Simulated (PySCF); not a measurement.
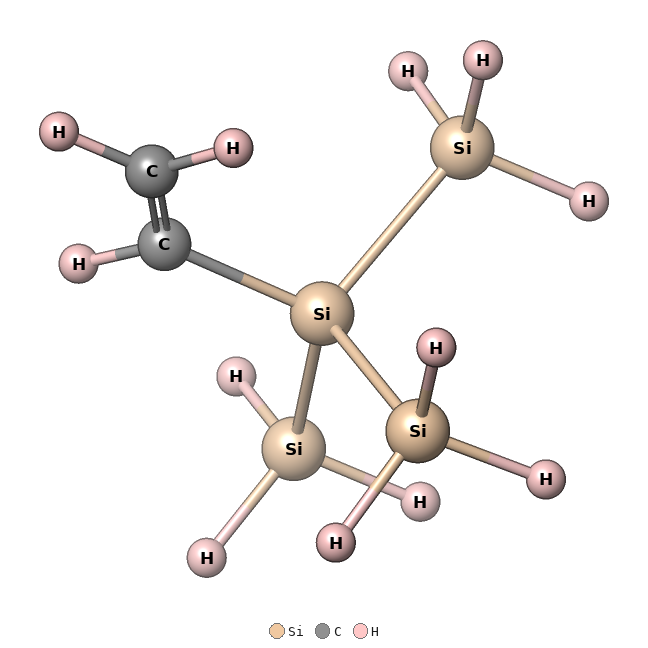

Orthographic view. Distant atoms are faded towards the background colour. Computed geometry: PBE0-D3(BJ)/def2-SVP optimisation. No frequency run is at hand to confirm it as a minimum.

Question: Give the standard InChI.

Answer: InChI=1S/C2H12Si4/c1-2-6(3,4)5/h2H,1H2,3-5H3

Timing: the PBE0-D3(BJ)/def2-SVP geometry optimisation behind this (18 atoms in its input) took 1.8 min (wall time) on one thread of Intel Xeon 6975P-C, with a peak memory of 0.66 GiB. The host was shared, so the time is rough.
